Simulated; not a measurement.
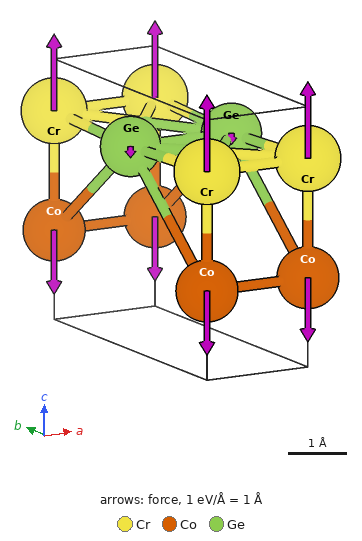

Starting geometry of solid CrCoGe (a generated structure, set up in Pmm2) (coarse preliminary run) with the computed forces as purple arrows. Style: ball-and-stick. Shown: the cell of the calculation, from a free direction.

These are results of an electronic-structure code, DFT PBE, scalar-relativistic, plane waves, PAW, not measurements. Settings: plane-wave cutoff 420 eV; k-point mesh 8 × 4 × 4; occupations gaussian; smearing width 0.1 eV; collinear spin; cell and atoms relaxed; force threshold 0.04 eV/Å; at most 70 steps.

Question: Is this structure relaxed? If not, where do the atoms go?

Answer: It isn't relaxed: the largest force vector, on the Cr atom, is 1.38 eV/Å. The final displacements follow the starting forces only in part (cosine between the two patterns 0.40). Over 15 accepted moves (19 points after the start) the energy falls by 943 meV per atom. The largest force component goes from 1.4 to 0.0029 eV/Å. The pressure goes from 27.92 to 0.07 GPa. The line search rejected the trial steps at points 11, 16 of the run. The SCF was repeated twice at an unchanged geometry on a basis and grid sized afresh for the cell, which shifted the energy by 39.7 meV per atom at most. The Ge atom moves most relative to the cell: 0.67 Å along −c. By element the largest moves are Ge 0.67 Å, Cr 0.50 Å, Co 0.18 Å. The drawn cell changes as follows: a 2.007 → 2.546 Å (+26.9 %), b 5.294 → 4.281 Å (−19.1 %), c 4.613 → 4.378 Å (−5.1 %); the volume changes by −2.6 %. Among the contacts that change: Co–Ge 3.329 → 2.392 Å, Cr–Cr 2.007 → 2.546 Å, Ge–Ge 2.007 → 2.546 Å, Co–Co 2.007 → 2.546 Å. Bond angles that change, for instance: Ge–Cr–Ge 175.9° → 119.1°, Cr–Ge–Cr 175.9° → 119.1°, Co–Cr–Ge 92.0° → 120.4°. The space group stays Pmm2 (No. 25). The program noted that the starting moments weren't kept. The run may lie on a higher electronic state than the lowest, so the end point isn't shown to be the ground-state structure.

Limits of the set-up: the k-point mesh is coarse for a cell with partly filled bands.

Timing: the PBE cell relaxation behind this (3 atoms in its input) took 2.4 min (wall time) on 4 threads of Intel Xeon Platinum 8259CL (Skylake/Cascade Lake), with a peak memory of 0.51 GiB. The command was `dft run input.yaml --threads 4 --pin off --max-ram 8192MiB --backend cpu --events-out ev --progress --plain --runs-dir out`. The host was shared, and the program was a development build.
